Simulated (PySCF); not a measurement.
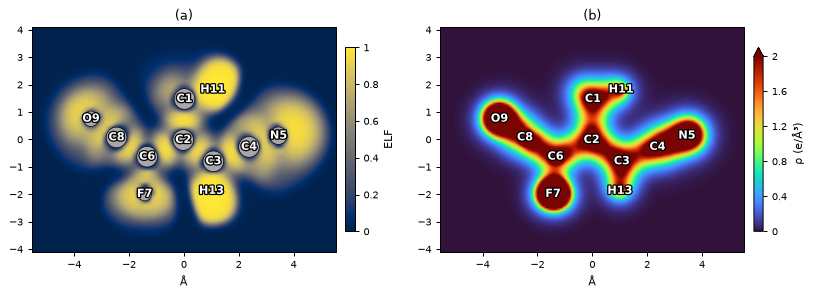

C$_{6}$H$_{4}$FNO. (a) electron localisation function; (b) electron density on the plane of atoms C2, C6 and C8. Grey discs cover the atomic cores in the ELF map.

Geometry: GFN2-xTB.

Theory: PBE0/pcSseg-1, SCF density, gas phase, non-relativistic (PySCF 2.14.0).

```
atom    x (Å)    y (Å)    z (Å)
   C  -0.2056   1.2608  -0.1879
   C  -0.0012  -0.2063   0.0255
   C  -1.0057  -1.1037   0.0245
   C  -2.3453  -0.7436  -0.1765
   N  -3.4483  -0.4692  -0.3390
   C   1.3639  -0.6462   0.2402
   F   1.5878  -1.9762   0.4383
   C   2.3899   0.1788   0.2527
   O   3.2431   0.9624   0.2499
   H   0.1487   1.8258   0.6737
   H  -1.2606   1.4750  -0.3390
   H   0.3499   1.6007  -1.0617
   H  -0.8213  -2.1577   0.1818
```

### What does the map show?

The section cuts through C, N, F, O and H sites.
C–N (1.15 Å): the density is about 3.5 e/Å³ at the midpoint; the ELF peaks at about 0.85 between the atoms: a short, multiple covalent bond.
C–O (1.16 Å): the density is about 3.6 e/Å³ at the midpoint; the ELF peaks at about 0.85 between the atoms; a multiple bond.
C–C (1.32 Å): ρ at the midpoint is about 2.3 e/Å³; the ELF peaks at about 0.90 between the atoms (a multiple bond).
C–F (1.36 Å): the density is about 2.1 e/Å³ at the midpoint, with its minimum of 1.7 e/Å³ about 0.5 Å from C; the ELF peaks at about 0.85 between the atoms; a polar covalent bond.
C–H (1.08 Å): ρ is about 2.1 e/Å³ halfway; the ELF climbs to about 1 towards the hydrogen, as it does in any bond to H (a covalent bond by its length).
The ELF also peaks beside F7, N5 and O9, away from the bonds: lone-pair regions.

Timing: the PBE0/pcSseg-1 NMR shielding run behind this (13 atoms in its input) took 29 s (wall time) on one thread of Arm Neoverse V1, with a peak memory of 0.76 GiB. The host was shared with other jobs.
